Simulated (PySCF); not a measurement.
**C₃H₁₀O₂Si (SMILES CC(C)O[SiH2]O): density, localisation and related maps**

Input

```
{"job": {"kind": "uv", "xc": "PBE0", "basis": "def2-SVPD", "ip": true}, "charge": 0, "multiplicity": 1}
C     -1.468153    -1.253942    -0.373759
C     -0.631046    -0.136780     0.217554
C     -1.329763     1.210746     0.159531
O      0.589946    -0.083202    -0.495289
Si     2.057744     0.434069     0.075211
O      3.256762    -0.527111    -0.539214
H     -1.683166    -1.044639    -1.432939
H     -2.422193    -1.359908     0.163879
H     -0.926867    -2.209603    -0.317925
H     -0.420382    -0.377071     1.279969
H     -0.712276     1.995684     0.623202
H     -1.513748     1.495171    -0.888093
H     -2.294216     1.181029     0.688884
H      2.398412     1.802268    -0.390803
H      1.983147     0.378759     1.571770
H      3.146108    -1.474957    -0.419053
```

Command:

```sh
OMP_NUM_THREADS=1 python probes_run.py task.json out
```

Geometry: PBE0-D3(BJ)/def2-SVP.

These are results of PySCF, PBE0/def2-SVPD, SCF density, gas phase, not measurements.

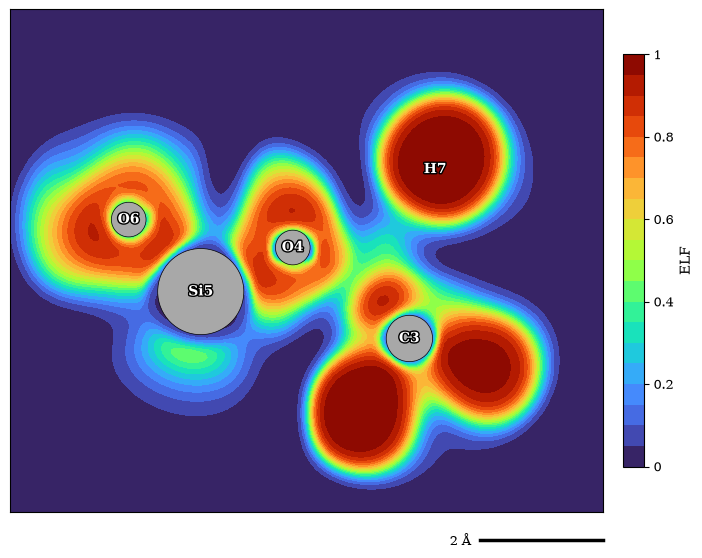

Figure 1. ELF on the plane of atoms O4, Si5 and O6. Grey discs cover the atomic cores.

### Describe what can be read from this map.

The section cuts through C, O, Si and H sites.
Si–O (1.66 Å): the ELF peaks at about 0.90 between the atoms, as expected for a polar covalent bond.
The ELF also peaks beside O6 and O4, away from the bonds: lone-pair regions.

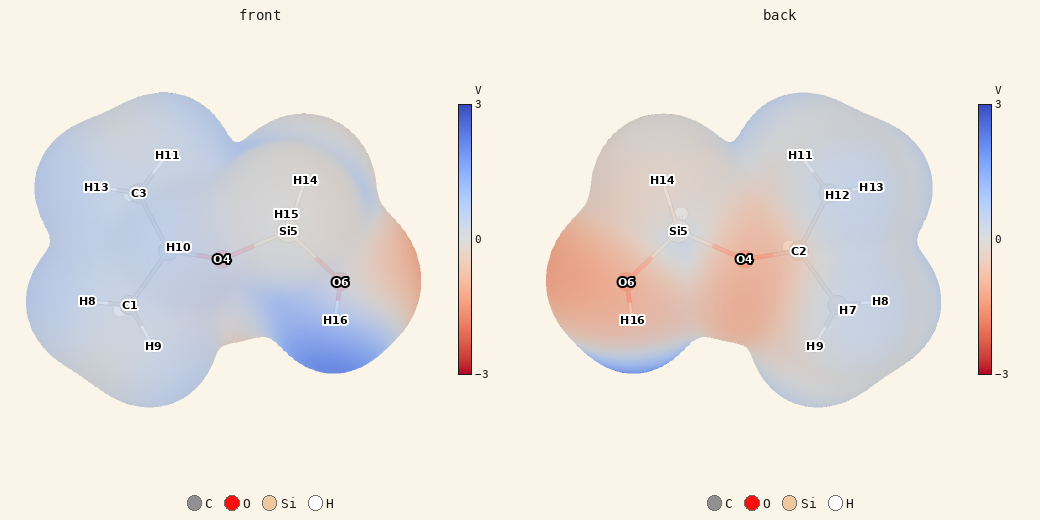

Figure 2. The molecular electrostatic potential painted on the density surface at 0.001 e/bohr³, seen from the front and from behind; the colour scale runs from red (negative) to blue (positive).

### Which sites attract a positive test charge, and which a negative one?

A positive charge is drawn to the negative regions and a negative charge to the positive ones. The most negative region (about −1.3 V) lies over O6, the most positive (about +2.0 V) over H16. O6 is a likely acceptor of a hydrogen bond.

Cost: the TDDFT PBE0/def2-SVPD run behind this (16 atoms in its input) needed 6.2 min of wall time on one thread of Arm Neoverse N1, with a peak memory of 0.96 GiB. The host was shared with other jobs.
